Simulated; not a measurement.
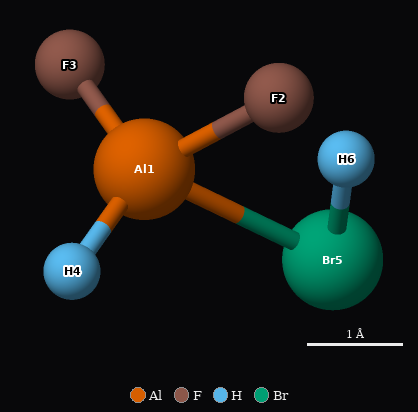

*The starting structure (ball-and-stick view, seen at a tilt; atoms are numbered from 1 in the order of the input). Sticks mark near contacts.*

## Molecular dynamics of AlH$_{2}$BrF$_{2}$ (part 1 of 3)

System: AlH$_{2}$BrF$_{2}$.
Method: RKS B3LYP/def2-SVP.

It belongs to a series of runs on one base structure; here: dynamics from the highest image of the converged band. Figures and captions count atoms from 1; the log counts them from 0 in places.

## Input
```yaml
crystal:
  periodic: [false, false, false]
  atoms:
    - { symbol: Al, position_ang: [-0.014945, -0.21439, 0.014096] }
    - { symbol: F, position_ang: [0.035496, 0.029019, 1.78846] }
    - { symbol: F, position_ang: [1.454292, 0.151321, -0.671883] }
    - { symbol: H, position_ang: [-1.369603, 0.118915, -0.680543] }
    - { symbol: Br, position_ang: [0.080034, -2.588904, 0.93571] }
    - { symbol: H, position_ang: [0.092926, -1.25336, 1.86806] }
basis:
  gaussian: { orbitals: def2-SVP }
hamiltonian:
  xc: b3lyp
md:
  timestep: 0.5
  n_steps: 200
  ensemble: nve
  temperature: 300.0
  initial_velocities: maxwell_boltzmann
  seed: 6571
```

Run as:
```bash
dft run input.yaml --threads 2 --pin off --max-ram 3072MiB --backend cpu --events-out ev --progress --plain --runs-dir out
```

## Log
```
Engine: dft, x86_64-unknown-linux-gnu
Functional definition: B3LYP
  parameter a0 = 0.2
  parameter ax = 0.72
  parameter ac = 0.81
  exchange = (1 - a0 - ax)*slater_x + ax*b88_x + a0*exact_x
  correlation = (1 - ac)*vwn_rpa_c + ac*lyp_c
881 factors; integrals over basis functions are off by at most 3.6e-4 eV
mean field evaluation 1: about -82096.7581 eV, gradient 4.5e1 eV
mean field evaluation 2: about -82089.6612 eV, gradient 8.3e1 eV
mean field evaluation 4: about -82099.9940 eV, gradient 2.2e0 eV
mean field evaluation 8: about -82100.0101 eV, gradient 2.5e-1 eV
mean field -82100.01021740 eV, -3017.1197261036 hartree, gradient 3.1e-5 eV, S^2 0.000000; 0 other end points of the search recorded, 0 dependent functions left out
the calculation of the forces begins
reference -82100.01045787 eV, -3017.1197349410 hartree; 34, 34 occupied and 54, 54 virtual orbitals, 881 factors
md step     0: t =     0.00 fs  T =   300.0 K  F+E_penalty+E_count = -82100.01021740 eV  E_kin = 0.155112 eV  conserved = -82099.85510540 eV  (24 SCF iters)
these checks for a lower state are left out or cut short: starts, cluster_reference, orbital_swaps, neighbouring_geometries, increment
881 factors; integrals over basis functions are off by at most 3.6e-4 eV
mean field evaluation 16: about -82099.9985 eV, gradient 9.9e-1 eV
mean field -82100.00911974 eV, -3017.1196857656 hartree, gradient 6.5e-6 eV, S^2 0.000000; 0 other end points of the search recorded, 0 dependent functions left out
the calculation of the forces begins
reference -82100.00936009 eV, -3017.1196945983 hartree; 34, 34 occupied and 54, 54 virtual orbitals, 881 factors
md step     1: t =     0.50 fs  T =   297.9 K  F+E_penalty+E_count = -82100.00911974 eV  E_kin = 0.154036 eV  conserved = -82099.85508332 eV  (28 SCF iters)
[... from here on the SCF iterations and repeated set-up lines of each step are left out, up to the last step ...]
md step     2: t =     1.00 fs  T =   292.0 K  F+E_penalty+E_count = -82100.00603930 eV  E_kin = 0.150994 eV  conserved = -82099.85504528 eV  (29 SCF iters)
md step     3: t =     1.50 fs  T =   283.4 K  F+E_penalty+E_count = -82100.00154041 eV  E_kin = 0.146547 eV  conserved = -82099.85499371 eV  (28 SCF iters)
md step     4: t =     2.00 fs  T =   273.6 K  F+E_penalty+E_count = -82099.99640594 eV  E_kin = 0.141472 eV  conserved = -82099.85493395 eV  (29 SCF iters)
md step     5: t =     2.50 fs  T =   264.3 K  F+E_penalty+E_count = -82099.99155071 eV  E_kin = 0.136677 eV  conserved = -82099.85487350 eV  (28 SCF iters)
md step     6: t =     3.00 fs  T =   257.4 K  F+E_penalty+E_count = -82099.98789866 eV  E_kin = 0.133076 eV  conserved = -82099.85482250 eV  (29 SCF iters)
md step     7: t =     3.50 fs  T =   254.2 K  F+E_penalty+E_count = -82099.98623681 eV  E_kin = 0.131447 eV  conserved = -82099.85478939 eV  (29 SCF iters)
md step     8: t =     4.00 fs  T =   255.9 K  F+E_penalty+E_count = -82099.98708240 eV  E_kin = 0.132303 eV  conserved = -82099.85477987 eV  (26 SCF iters)
md step     9: t =     4.50 fs  T =   262.6 K  F+E_penalty+E_count = -82099.99058977 eV  E_kin = 0.135793 eV  conserved = -82099.85479657 eV  (29 SCF iters)
md step    10: t =     5.00 fs  T =   274.0 K  F+E_penalty+E_count = -82099.99651356 eV  E_kin = 0.141677 eV  conserved = -82099.85483658 eV  (28 SCF iters)
md step    11: t =     5.50 fs  T =   288.8 K  F+E_penalty+E_count = -82100.00424350 eV  E_kin = 0.149345 eV  conserved = -82099.85489832 eV  (26 SCF iters)
md step    12: t =     6.00 fs  T =   305.4 K  F+E_penalty+E_count = -82100.01287352 eV  E_kin = 0.157901 eV  conserved = -82099.85497248 eV  (24 SCF iters)
md step    13: t =     6.50 fs  T =   321.6 K  F+E_penalty+E_count = -82100.02131907 eV  E_kin = 0.166266 eV  conserved = -82099.85505301 eV  (25 SCF iters)
md step    14: t =     7.00 fs  T =   335.2 K  F+E_penalty+E_count = -82100.02842847 eV  E_kin = 0.173296 eV  conserved = -82099.85513292 eV  (25 SCF iters)
md step    15: t =     7.50 fs  T =   344.1 K  F+E_penalty+E_count = -82100.03310220 eV  E_kin = 0.177898 eV  conserved = -82099.85520445 eV  (25 SCF iters)
md step    16: t =     8.00 fs  T =   346.5 K  F+E_penalty+E_count = -82100.03442641 eV  E_kin = 0.179170 eV  conserved = -82099.85525617 eV  (25 SCF iters)
md step    17: t =     8.50 fs  T =   341.5 K  F+E_penalty+E_count = -82100.03185067 eV  E_kin = 0.176578 eV  conserved = -82099.85527266 eV  (26 SCF iters)
md step    18: t =     9.00 fs  T =   329.2 K  F+E_penalty+E_count = -82100.02541987 eV  E_kin = 0.170184 eV  conserved = -82099.85523554 eV  (25 SCF iters)
md step    19: t =     9.50 fs  T =   311.2 K  F+E_penalty+E_count = -82100.01602486 eV  E_kin = 0.160892 eV  conserved = -82099.85513301 eV  (24 SCF iters)
md step    20: t =    10.00 fs  T =   291.2 K  F+E_penalty+E_count = -82100.00553777 eV  E_kin = 0.150564 eV  conserved = -82099.85497329 eV  (26 SCF iters)
md step    21: t =    10.50 fs  T =   274.3 K  F+E_penalty+E_count = -82099.99663500 eV  E_kin = 0.141839 eV  conserved = -82099.85479572 eV  (26 SCF iters)
md step    22: t =    11.00 fs  T =   265.9 K  F+E_penalty+E_count = -82099.99216661 eV  E_kin = 0.137502 eV  conserved = -82099.85466465 eV  (26 SCF iters)
md step    23: t =    11.50 fs  T =   269.9 K  F+E_penalty+E_count = -82099.99418349 eV  E_kin = 0.139544 eV  conserved = -82099.85463993 eV  (25 SCF iters)
md step    24: t =    12.00 fs  T =   286.9 K  F+E_penalty+E_count = -82100.00305909 eV  E_kin = 0.148319 eV  conserved = -82099.85474016 eV  (23 SCF iters)
md step    25: t =    12.50 fs  T =   313.9 K  F+E_penalty+E_count = -82100.01723027 eV  E_kin = 0.162302 eV  conserved = -82099.85492851 eV  (25 SCF iters)
md step    26: t =    13.00 fs  T =   345.5 K  F+E_penalty+E_count = -82100.03375439 eV  E_kin = 0.178620 eV  conserved = -82099.85513453 eV  (25 SCF iters)
md step    27: t =    13.50 fs  T =   375.4 K  F+E_penalty+E_count = -82100.04936903 eV  E_kin = 0.194075 eV  conserved = -82099.85529361 eV  (26 SCF iters)
md step    28: t =    14.00 fs  T =   398.6 K  F+E_penalty+E_count = -82100.06148682 eV  E_kin = 0.206114 eV  conserved = -82099.85537295 eV  (26 SCF iters)
md step    29: t =    14.50 fs  T =   412.6 K  F+E_penalty+E_count = -82100.06872971 eV  E_kin = 0.213356 eV  conserved = -82099.85537345 eV  (25 SCF iters)
md step    30: t =    15.00 fs  T =   417.1 K  F+E_penalty+E_count = -82100.07095657 eV  E_kin = 0.215641 eV  conserved = -82099.85531560 eV  (26 SCF iters)
md step    31: t =    15.50 fs  T =   413.4 K  F+E_penalty+E_count = -82100.06897635 eV  E_kin = 0.213752 eV  conserved = -82099.85522426 eV  (26 SCF iters)
md step    32: t =    16.00 fs  T =   404.3 K  F+E_penalty+E_count = -82100.06417235 eV  E_kin = 0.209053 eV  conserved = -82099.85511982 eV  (26 SCF iters)
md step    33: t =    16.50 fs  T =   392.9 K  F+E_penalty+E_count = -82100.05817685 eV  E_kin = 0.203161 eV  conserved = -82099.85501610 eV  (26 SCF iters)
md step    34: t =    17.00 fs  T =   382.4 K  F+E_penalty+E_count = -82100.05263645 eV  E_kin = 0.197713 eV  conserved = -82099.85492317 eV  (26 SCF iters)
md step    35: t =    17.50 fs  T =   375.6 K  F+E_penalty+E_count = -82100.04904069 eV  E_kin = 0.194192 eV  conserved = -82099.85484859 eV  (22 SCF iters)
md step    36: t =    18.00 fs  T =   374.8 K  F+E_penalty+E_count = -82100.04857604 eV  E_kin = 0.193773 eV  conserved = -82099.85480348 eV  (23 SCF iters)
md step    37: t =    18.50 fs  T =   381.3 K  F+E_penalty+E_count = -82100.05195490 eV  E_kin = 0.197154 eV  conserved = -82099.85480103 eV  (26 SCF iters)
md step    38: t =    19.00 fs  T =   395.2 K  F+E_penalty+E_count = -82100.05921510 eV  E_kin = 0.204359 eV  conserved = -82099.85485574 eV  (25 SCF iters)
md step    39: t =    19.50 fs  T =   414.9 K  F+E_penalty+E_count = -82100.06951433 eV  E_kin = 0.214537 eV  conserved = -82099.85497701 eV  (25 SCF iters)
md step    40: t =    20.00 fs  T =   436.8 K  F+E_penalty+E_count = -82100.08101455 eV  E_kin = 0.225852 eV  conserved = -82099.85516262 eV  (24 SCF iters)
md step    41: t =    20.50 fs  T =   455.7 K  F+E_penalty+E_count = -82100.09099878 eV  E_kin = 0.235620 eV  conserved = -82099.85537844 eV  (25 SCF iters)
md step    42: t =    21.00 fs  T =   465.9 K  F+E_penalty+E_count = -82100.09643845 eV  E_kin = 0.240885 eV  conserved = -82099.85555304 eV  (24 SCF iters)
md step    43: t =    21.50 fs  T =   463.3 K  F+E_penalty+E_count = -82100.09511044 eV  E_kin = 0.239523 eV  conserved = -82099.85558789 eV  (24 SCF iters)
md step    44: t =    22.00 fs  T =   448.0 K  F+E_penalty+E_count = -82100.08704990 eV  E_kin = 0.231644 eV  conserved = -82099.85540604 eV  (25 SCF iters)
md step    45: t =    22.50 fs  T =   426.5 K  F+E_penalty+E_count = -82100.07554620 eV  E_kin = 0.220506 eV  conserved = -82099.85504031 eV  (25 SCF iters)
md step    46: t =    23.00 fs  T =   409.6 K  F+E_penalty+E_count = -82100.06647786 eV  E_kin = 0.211804 eV  conserved = -82099.85467382 eV  (26 SCF iters)
md step    47: t =    23.50 fs  T =   408.0 K  F+E_penalty+E_count = -82100.06549505 eV  E_kin = 0.210947 eV  conserved = -82099.85454816 eV  (26 SCF iters)
md step    48: t =    24.00 fs  T =   424.9 K  F+E_penalty+E_count = -82100.07447496 eV  E_kin = 0.219707 eV  conserved = -82099.85476841 eV  (22 SCF iters)
md step    49: t =    24.50 fs  T =   454.2 K  F+E_penalty+E_count = -82100.09002049 eV  E_kin = 0.234817 eV  conserved = -82099.85520309 eV  (25 SCF iters)
md step    50: t =    25.00 fs  T =   483.1 K  F+E_penalty+E_count = -82100.10538557 eV  E_kin = 0.249786 eV  conserved = -82099.85559947 eV  (26 SCF iters)
md step    51: t =    25.50 fs  T =   499.9 K  F+E_penalty+E_count = -82100.11422200 eV  E_kin = 0.258444 eV  conserved = -82099.85577754 eV  (26 SCF iters)
md step    52: t =    26.00 fs  T =   498.3 K  F+E_penalty+E_count = -82100.11337682 eV  E_kin = 0.257665 eV  conserved = -82099.85571173 eV  (25 SCF iters)
md step    53: t =    26.50 fs  T =   479.6 K  F+E_penalty+E_count = -82100.10345157 eV  E_kin = 0.247970 eV  conserved = -82099.85548191 eV  (26 SCF iters)
md step    54: t =    27.00 fs  T =   449.7 K  F+E_penalty+E_count = -82100.08771465 eV  E_kin = 0.232523 eV  conserved = -82099.85519133 eV  (29 SCF iters)
md step    55: t =    27.50 fs  T =   417.0 K  F+E_penalty+E_count = -82100.07054661 eV  E_kin = 0.215628 eV  conserved = -82099.85491900 eV  (29 SCF iters)
md step    56: t =    28.00 fs  T =   389.6 K  F+E_penalty+E_count = -82100.05617372 eV  E_kin = 0.201463 eV  conserved = -82099.85471100 eV  (29 SCF iters)
md step    57: t =    28.50 fs  T =   373.8 K  F+E_penalty+E_count = -82100.04787919 eV  E_kin = 0.193289 eV  conserved = -82099.85459051 eV  (23 SCF iters)
md step    58: t =    29.00 fs  T =   373.3 K  F+E_penalty+E_count = -82100.04757765 eV  E_kin = 0.193008 eV  conserved = -82099.85457009 eV  (25 SCF iters)
md step    59: t =    29.50 fs  T =   388.6 K  F+E_penalty+E_count = -82100.05558318 eV  E_kin = 0.200924 eV  conserved = -82099.85465938 eV  (22 SCF iters)
md step    60: t =    30.00 fs  T =   417.0 K  F+E_penalty+E_count = -82100.07046705 eV  E_kin = 0.215604 eV  conserved = -82099.85486339 eV  (27 SCF iters)
md step    61: t =    30.50 fs  T =   452.3 K  F+E_penalty+E_count = -82100.08902711 eV  E_kin = 0.233855 eV  conserved = -82099.85517212 eV  (27 SCF iters)
md step    62: t =    31.00 fs  T =   485.4 K  F+E_penalty+E_count = -82100.10653465 eV  E_kin = 0.250995 eV  conserved = -82099.85553938 eV  (27 SCF iters)
md step    63: t =    31.50 fs  T =   506.2 K  F+E_penalty+E_count = -82100.11756395 eV  E_kin = 0.261704 eV  conserved = -82099.85585990 eV  (28 SCF iters)
md step    64: t =    32.00 fs  T =   506.2 K  F+E_penalty+E_count = -82100.11769633 eV  E_kin = 0.261724 eV  conserved = -82099.85597225 eV  (27 SCF iters)
md step    65: t =    32.50 fs  T =   483.9 K  F+E_penalty+E_count = -82100.10594930 eV  E_kin = 0.250217 eV  conserved = -82099.85573199 eV  (27 SCF iters)
md step    66: t =    33.00 fs  T =   447.9 K  F+E_penalty+E_count = -82100.08673778 eV  E_kin = 0.231574 eV  conserved = -82099.85516413 eV  (27 SCF iters)
md step    67: t =    33.50 fs  T =   415.1 K  F+E_penalty+E_count = -82100.06917843 eV  E_kin = 0.214612 eV  conserved = -82099.85456634 eV  (27 SCF iters)
md step    68: t =    34.00 fs  T =   402.5 K  F+E_penalty+E_count = -82100.06248411 eV  E_kin = 0.208131 eV  conserved = -82099.85435351 eV  (22 SCF iters)
md step    69: t =    34.50 fs  T =   416.2 K  F+E_penalty+E_count = -82100.06988969 eV  E_kin = 0.215201 eV  conserved = -82099.85468853 eV  (22 SCF iters)
md step    70: t =    35.00 fs  T =   446.8 K  F+E_penalty+E_count = -82100.08632978 eV  E_kin = 0.231017 eV  conserved = -82099.85531289 eV  (29 SCF iters)
md step    71: t =    35.50 fs  T =   476.5 K  F+E_penalty+E_count = -82100.10217731 eV  E_kin = 0.246371 eV  conserved = -82099.85580609 eV  (29 SCF iters)
md step    72: t =    36.00 fs  T =   490.4 K  F+E_penalty+E_count = -82100.10946950 eV  E_kin = 0.253536 eV  conserved = -82099.85593362 eV  (28 SCF iters)
md step    73: t =    36.50 fs  T =   483.3 K  F+E_penalty+E_count = -82100.10562949 eV  E_kin = 0.249898 eV  conserved = -82099.85573125 eV  (28 SCF iters)
md step    74: t =    37.00 fs  T =   460.1 K  F+E_penalty+E_count = -82100.09324401 eV  E_kin = 0.237879 eV  conserved = -82099.85536487 eV  (29 SCF iters)
md step    75: t =    37.50 fs  T =   430.7 K  F+E_penalty+E_count = -82100.07768493 eV  E_kin = 0.222691 eV  conserved = -82099.85499377 eV  (29 SCF iters)
md step    76: t =    38.00 fs  T =   406.0 K  F+E_penalty+E_count = -82100.06463645 eV  E_kin = 0.209919 eV  conserved = -82099.85471729 eV  (29 SCF iters)
md step    77: t =    38.50 fs  T =   394.3 K  F+E_penalty+E_count = -82100.05844910 eV  E_kin = 0.203870 eV  conserved = -82099.85457885 eV  (25 SCF iters)
md step    78: t =    39.00 fs  T =   399.8 K  F+E_penalty+E_count = -82100.06132218 eV  E_kin = 0.206726 eV  conserved = -82099.85459605 eV  (22 SCF iters)
md step    79: t =    39.50 fs  T =   422.0 K  F+E_penalty+E_count = -82100.07297399 eV  E_kin = 0.218201 eV  conserved = -82099.85477296 eV  (29 SCF iters)
md step    80: t =    40.00 fs  T =   455.4 K  F+E_penalty+E_count = -82100.09058080 eV  E_kin = 0.235479 eV  conserved = -82099.85510131 eV  (29 SCF iters)
md step    81: t =    40.50 fs  T =   490.2 K  F+E_penalty+E_count = -82100.10899199 eV  E_kin = 0.253452 eV  conserved = -82099.85553955 eV  (29 SCF iters)
md step    82: t =    41.00 fs  T =   513.6 K  F+E_penalty+E_count = -82100.12152967 eV  E_kin = 0.265551 eV  conserved = -82099.85597838 eV  (28 SCF iters)
md step    83: t =    41.50 fs  T =   513.7 K  F+E_penalty+E_count = -82100.12184476 eV  E_kin = 0.265625 eV  conserved = -82099.85621968 eV  (28 SCF iters)
md step    84: t =    42.00 fs  T =   485.4 K  F+E_penalty+E_count = -82100.10699564 eV  E_kin = 0.250957 eV  conserved = -82099.85603855 eV  (27 SCF iters)
md step    85: t =    42.50 fs  T =   435.7 K  F+E_penalty+E_count = -82100.08065656 eV  E_kin = 0.225281 eV  conserved = -82099.85537542 eV  (28 SCF iters)
md step    86: t =    43.00 fs  T =   384.9 K  F+E_penalty+E_count = -82100.05357484 eV  E_kin = 0.199030 eV  conserved = -82099.85454480 eV  (29 SCF iters)
md step    87: t =    43.50 fs  T =   356.7 K  F+E_penalty+E_count = -82100.03854395 eV  E_kin = 0.184414 eV  conserved = -82099.85412962 eV  (28 SCF iters)
md step    88: t =    44.00 fs  T =   362.4 K  F+E_penalty+E_count = -82100.04183252 eV  E_kin = 0.187371 eV  conserved = -82099.85446137 eV  (23 SCF iters)
md step    89: t =    44.50 fs  T =   393.0 K  F+E_penalty+E_count = -82100.05845436 eV  E_kin = 0.203194 eV  conserved = -82099.85526025 eV  (28 SCF iters)
md step    90: t =    45.00 fs  T =   426.0 K  F+E_penalty+E_count = -82100.07618361 eV  E_kin = 0.220246 eV  conserved = -82099.85593780 eV  (29 SCF iters)
md step    91: t =    45.50 fs  T =   441.1 K  F+E_penalty+E_count = -82100.08418233 eV  E_kin = 0.228044 eV  conserved = -82099.85613863 eV  (27 SCF iters)
```

Run time: the B3LYP/def2-SVP dynamics run behind this (6 atoms in its input) took 4.2 min on 2 threads of Intel Xeon Platinum 8488C (Sapphire Rapids), with a peak memory of 0.2 GiB. The host was shared, and the program was a development build.
